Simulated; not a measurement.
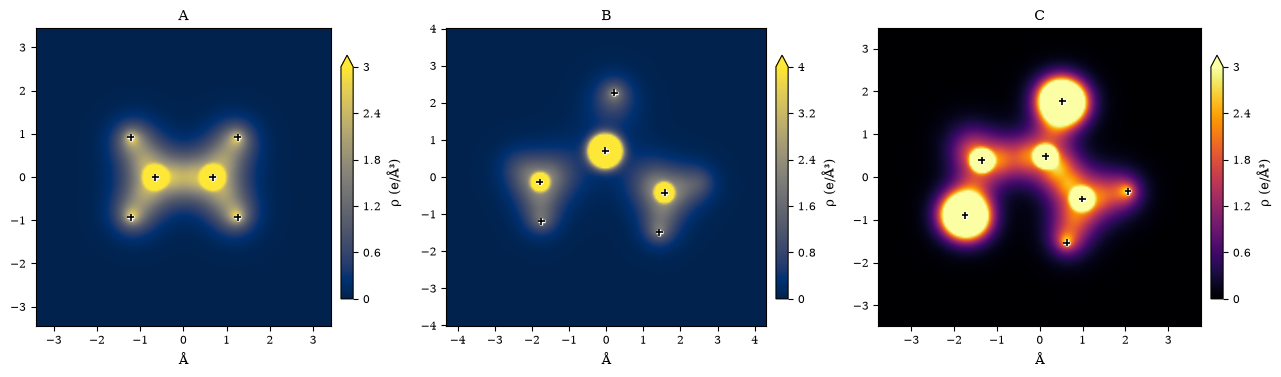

The electron density of 3 systems, each on a plane through atoms (crosses mark nuclei in the plane).

Computed with RKS PBE0-D4/def2-TZVPP.

System 1: C3H3F3, the plane of atoms F3, C2 and C4. Geometry: PBE0-D4/def2-TZVP.

```xyz
9

C    -0.0731   -1.3841    0.3261
C     0.3375   -0.1362    0.4014
F     1.2254    0.2735    1.3127
C    -0.0711    1.0014   -0.4836
F    -0.9035    0.5687   -1.4526
F    -0.7262    1.9386    0.2451
H    -0.7888   -1.6635   -0.4326
H     0.2945   -2.1312    1.0165
H     0.7937    1.4867   -0.9502
```

System 2: C2H7AlS, the plane of atoms C3, Al2 and H8. Geometry: PBE0-D4/def2-TZVP.

```xyz
11

C    -0.9736    1.5635   -0.4974
Al   -0.6254   -0.2333    0.1826
C     1.1523   -0.6741    0.8794
S     1.3736   -1.3305   -0.8432
H    -1.5943    1.5424   -1.3974
H    -1.5100    2.1628    0.2463
H    -0.0500    2.0967   -0.7392
H    -1.7235   -1.3783    0.2937
H     1.8691    0.1444    0.9543
H     1.4013   -1.4459    1.6030
H     0.7459   -2.5047   -0.6614
```

System 3: C2H4F2Si, the plane of atoms C4, C5 and H9. Geometry: PBE0-D4/def2-TZVP; at this geometry the atoms fall into two loosely joined parts.

```tsv
atom	x (Å)	y (Å)	z (Å)
F	0.9963	1.0799	-1.8727
Si	0.8340	1.7127	-0.3985
F	2.1112	1.0553	0.3341
C	-1.0506	-0.1688	0.5297
C	-0.2264	-1.1236	0.1067
H	-1.0088	0.2109	1.5451
H	-1.8361	0.2277	-0.1049
H	-0.2796	-1.5118	-0.9040
H	0.5484	-1.5287	0.7474
```

Match each panel to its system.

Answer. Panel A is system 3, C2H4F2Si: the plane holds C and H. C–C (1.33 Å): the density is about 2.4 e/Å³ at the midpoint. Panel B is system 2, C2H7AlS: the plane holds C, Al and H. C–Al (1.95 Å): the density is about 0.72 e/Å³ at the midpoint. Panel C is system 1, C3H3F3: the plane holds C, F and H. C–C (1.32 Å): the density is about 2.5 e/Å³ at the midpoint.

Cost: 3 timed runs behind this (PBE0-D4/def2-TZVPP single point; inputs of 9 to 11 atoms) took 2.1 to 5 s of wall time each, on 2 to 4 threads of Arm Neoverse V1 or Arm Neoverse V2. Launch command of the longest: `dft run in.yaml --threads 2 --pin off --events-out ev --progress --plain --max-ram 4352MiB`. The hosts were shared, and the program was a development build.
